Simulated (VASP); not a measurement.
# Density of states by layer: Re(101̄0)

A slab of 12 layers with Re(101̄0) faces, relaxed. A PBE calculation by VASP (a plane-wave cutoff of 320 eV and 11 × 7 × 1 k-points). The curves give the density of states an atom of a layer. Energies come in steps of 0.2 eV.

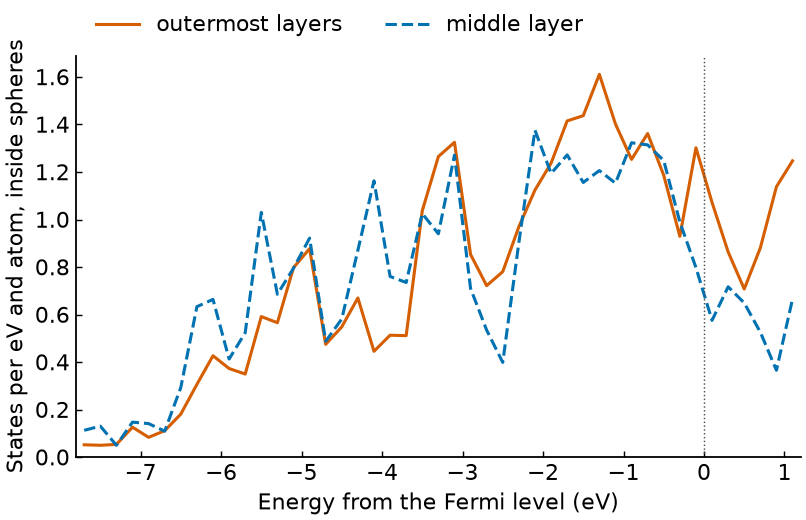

On average between 0 and 1 eV the outermost layers have 0.93 states per eV and atom, the middle layer 0.57. Between −6 and −4 eV the outermost layers have 0.57 states per eV and atom on average, the middle layer 0.75. Spin–orbit coupling is left out.

Cost of the run (VASP, SCF, PBE, Re, 12 atoms, k-mesh 11×7×1, cutoff 320 eV): 3.4 min of wall time on 4 MPI ranks of AMD EPYC 7R43 (Zen 3), shared host.
